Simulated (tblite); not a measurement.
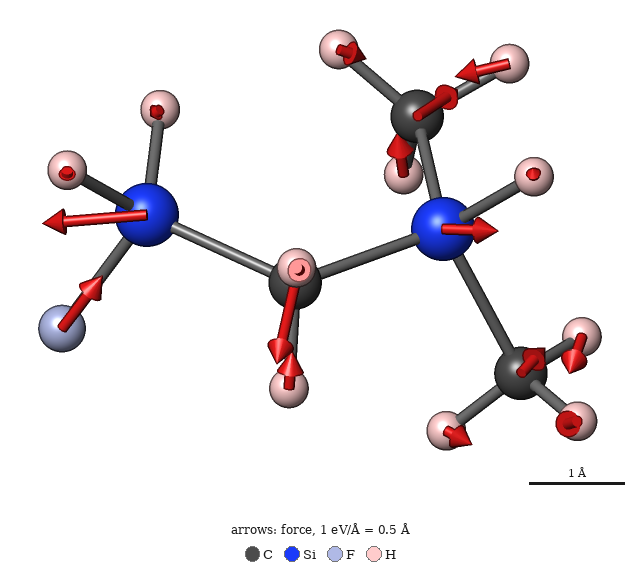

Starting geometry of C₃H₁₁FSi₂ with the computed forces as red arrows. The picture is a ball-and-stick view, seen at a tilt.

The calculation used tblite 0.8.0, GFN2-xTB geometry optimisation, gas phase. 

What follows when this structure is relaxed?

It isn't relaxed: the largest force vector, on a Si atom, is 2.26 eV/Å. The final displacements have little in common with the starting forces (cosine between the two patterns 0.16). The energy falls by 0.690 eV in 186 geometry steps. The largest move after the best rigid fit is that of an H atom, 1.33 Å. By element the largest moves are H 1.33 Å, F 1.16 Å, C 0.50 Å, Si 0.41 Å. Among the contacts that change: C–Si 1.846 → 1.915 Å, F–Si 1.684 → 1.615 Å, C–Si 1.835 → 1.890 Å, C–H 1.127 → 1.086 Å. Among the angles between lasting bonds that change: H–C–H 115.8° → 107.5°, H–Si–H 107.2° → 112.7°, Si–C–H 106.2° → 111.2°. Among other motions, groups turn about C–Si by about 60°, C–Si by about 50°, C–Si by about 20°.

The GFN2-xTB geometry optimisation behind this (17 atoms in its input) needed 3.5 s on one thread of Intel Xeon at 2.5 GHz, with a peak memory of 0.18 GiB. The host was shared with other jobs, which can slow a run.
